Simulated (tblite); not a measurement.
**C4H12Si (charge +1): frequency calculation**

The run: frequency calculation of C4H12Si, charge +1, multiplicity 2. Method and program: GFN2-xTB harmonic vibrations, gas phase (tblite 0.8.0).

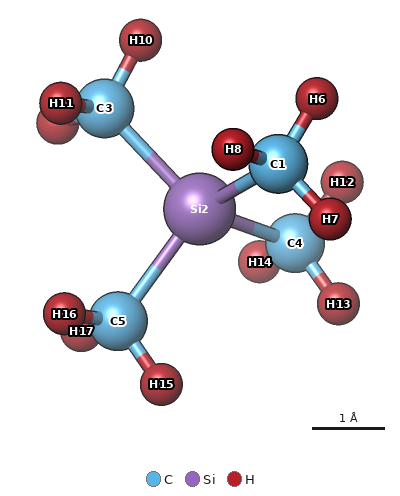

Figure 1. The input geometry (ball-and-stick view, seen at a tilt; atoms are numbered from 1 in the order of the input).

Input:
```
{"job": {"kind": "ir", "xc": "GFN2-xTB", "basis": "xTB"}, "charge": 1, "multiplicity": 2}
C     -0.442147    -1.140323    -1.501742
Si    -0.010206    -0.002194    -0.003485
C      0.197878     1.720254    -0.856759
C     -1.360661    -0.507591     1.280507
C      1.597278    -0.061136     1.068613
H     -1.405873    -0.894119    -1.937619
H     -0.468193    -2.173191    -1.167031
H      0.320649    -1.030077    -2.266591
H      0.380747     2.474629    -0.097535
H     -0.714218     1.962510    -1.393459
H      1.025920     1.727004    -1.559186
H     -2.340948    -0.417518     0.822216
H     -1.234250    -1.529763     1.624924
H     -1.304436     0.155293     2.138668
H      1.683574    -1.041082     1.527662
H      2.456593     0.113536     0.428283
H      1.591046     0.689625     1.853058
```

The first line tells a small driver script what to run in tblite; the rest is the geometry in Å.

Run as:
```bash
OMP_NUM_THREADS=1 python <driver script> task.json out
```

Log:
```
mode    cm-1     km/mol
  1      50.2      0.01
  2      96.0      0.13
  3      98.2      0.26
  4     108.9      0.04
  5     117.4      0.02
  6     135.8      3.09
  7     137.3      3.57
  8     175.2      5.97
  9     185.1      0.05
 10     564.1      0.00
 11     601.0      4.96
 12     655.5      3.96
 13     656.5      5.10
 14     745.0      1.84
 15     746.3      1.33
 16     794.8      0.34
 17     797.0      0.17
 18     800.8      0.03
 19     804.6      0.03
 20     809.7      0.01
 21     840.0    205.99
 22    1250.1     65.10
 23    1250.6     66.85
 24    1292.6      0.19
 25    1331.0      0.00
 26    1390.8      8.40
 27    1392.8     22.20
 28    1393.3     18.76
 29    1408.5      0.23
 30    1413.2      0.12
 31    1417.7      1.24
 32    1419.8     43.63
 33    1420.0     42.33
 34    3024.5     30.73
 35    3030.7     17.28
 36    3031.6     17.85
 37    3037.6      0.25
 38    3046.8      1.05
 39    3047.6      1.86
 40    3048.2      0.76
 41    3049.1      0.53
 42    3049.7      0.37
 43    3050.6      0.95
 44    3053.8      1.30
 45    3054.1      1.30
ZPE 375.773  H(298)-E 405.676  G(298)-E 283.981 kJ/mol  S 408.17 J/(mol K)
```

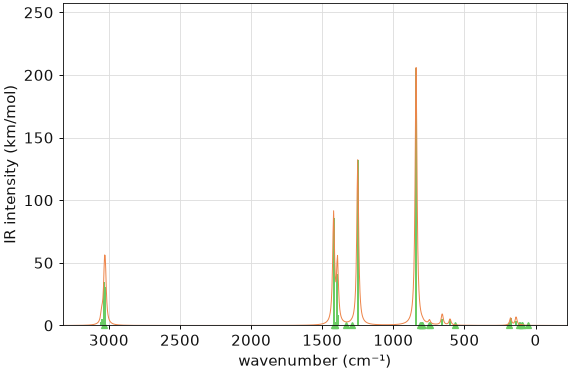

Figure 2. Harmonic infrared spectrum, unscaled: sticks (degenerate modes added up, dark ones marked on the axis) with a Lorentzian envelope of 16 cm⁻¹ full width, scaled to the tallest stick. 45 modes from 50 to 3054 cm⁻¹, none imaginary. The strongest line is at 840 cm⁻¹ (206 km/mol).

Key numbers:

| quantity | value |
| --- | --- |
| outcome | converged |
| total energy | −432.7817 eV |
| zero-point energy | 89.8120 kcal/mol |
| hardware | 1 CPU thread, shared host |
| peak memory | 0.6 GiB |

Timing: the GFN2-xTB harmonic vibrations run behind this (17 atoms in its input) needed 0.45 s of wall time on one thread of Arm Neoverse V2. The machine was shared with other jobs.
